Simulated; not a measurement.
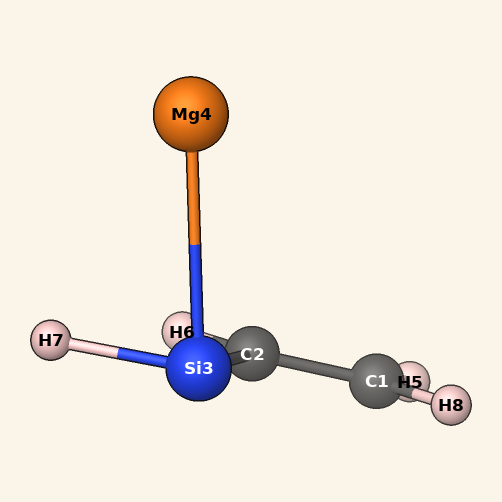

C2 lies behind Si3. The molecule seen a little off the Si3–C2 bond, Si3 in front. Depth is shown by fading: the farther an atom, the more it takes the colour of the background. Computed geometry: PBE0-D4/def2-TZVP optimisation. No frequency run is at hand to confirm it as a minimum.

### What is the torsion angle Mg4–Si3–C2–C1? The sign is positive where the front bond must turn clockwise to cover the back bond.

105°, anticlinal.

Timing: the PBE0-D4/def2-TZVP run behind this (8 atoms in its input) took 71 s on 2 threads of Intel Xeon at 2.5 GHz. The host was shared, and the program was a development build.
